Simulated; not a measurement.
## InI (indium iodide (ini)): methods side by side

InI has 2 atoms, charge 0, and is taken as a singlet. SMILES: `[In][I]`. Geometry: a GFN2-xTB relaxation, a rough one for these elements and not checked as a minimum.

```xyz
2

In    0.0000    0.0000    0.0000
I     0.0000    0.0000    2.7892
```

Quantity: the energy change with the In1–I2 bond stretched from 2.789 to 5.578 Å, in eV. The values are calculated.

| level | kind | program | value (eV) | CPU time (all runs) |
| --- | --- | --- | --- | --- |
| SVWN5/STO-3G (restricted) | LDA | unnamed code | 4.55 | 5.4 s |
| BLYP/STO-3G (restricted) | GGA | unnamed code | 4.13 | 7.4 s |
| PBE/STO-3G (restricted) | GGA | unnamed code | 4.30 | 9.5 s |
| B3LYP/STO-3G (restricted) | global hybrid | unnamed code | 4.53 | 11 s |
| HSE06/STO-3G (restricted) | range-separated hybrid | unnamed code | 4.66 | 43 s |
| B2PLYP/STO-3G (restricted) | double hybrid | unnamed code | 4.51 | 15 s |
| RPA@PBE/STO-3G (restricted) | RPA | unnamed code | 2.71 | 20 s |
| MP2/STO-3G (restricted) | perturbation theory | unnamed code | 5.03 | 4.5 s |
| BCCD(T)/STO-3G (restricted) | coupled cluster or CI | unnamed code | 4.78 | 5.3 s |
| CCSD(T)/STO-3G (restricted) | coupled cluster or CI | unnamed code | 5.13 | 4.8 s |

All-electron rows without a relativistic Hamiltonian named are non-relativistic. The first shape isn't each level's own minimum. The values span 2.71 to 5.13 eV. The coupled-cluster rows rest on a doubtful reference here (large T1 or Brueckner and Hartree–Fock orbitals at odds), and rows may lie in different states. All rows use very small basis sets, so none should be taken for the real molecule's value. In the correlated wave-function rows the outer d shell of I, In is correlated, in sets not made for it. Times are those of the runs behind each value, whatever else they computed, on shared processors: orders of magnitude only.

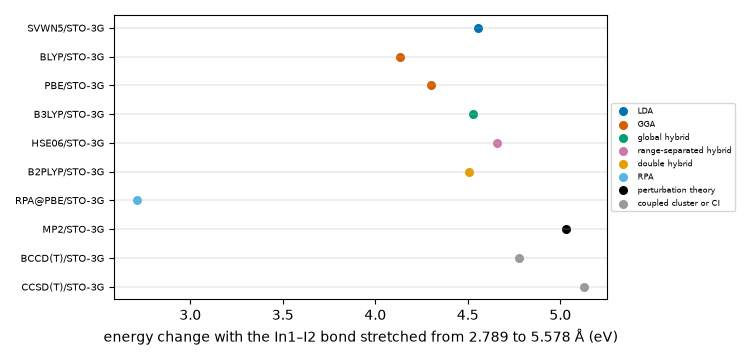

The values of the table, level by level.

Hardware used for the timed runs behind this: one thread of Arm Neoverse V1. The hosts were shared with other jobs. The program was a development build.
